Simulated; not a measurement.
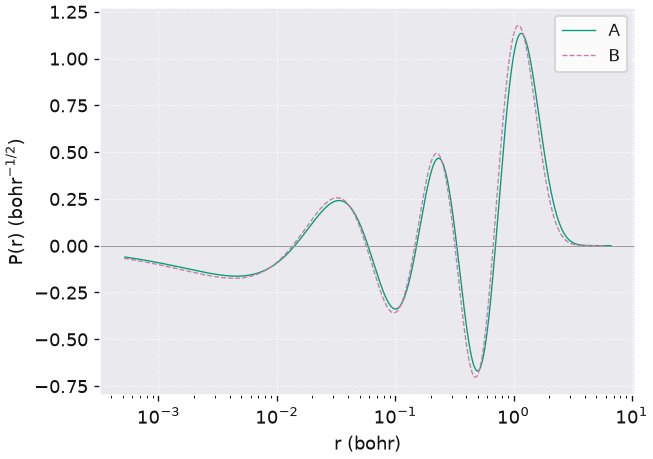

Two nuclei with the same 87 electrons, [Rn] 7s1 (high spin), were computed: Cf¹¹⁺; Cm⁹⁺. All numbers are computed, not measured: scalar-relativistic Kohn-Sham, PBEsol, spin-polarised, spherical densities, point nucleus (the in-house radial solver).

The plot shows P(r) = r R(r) of the 6s up orbital in both runs (large components where relativistic).

Q: Which curve belongs to which run?

Answer: A is Cm⁹⁺ (⟨r⟩ = 1.21 bohr, eigenvalue −188.4 eV); B is Cf¹¹⁺ (⟨r⟩ = 1.13 bohr, eigenvalue −237.1 eV). The larger nuclear charge pulls the orbital in.

Of two timed runs behind this, the shorter took 0.35 s of wall time and the longer 0.39 s, on one thread (processor not recorded).
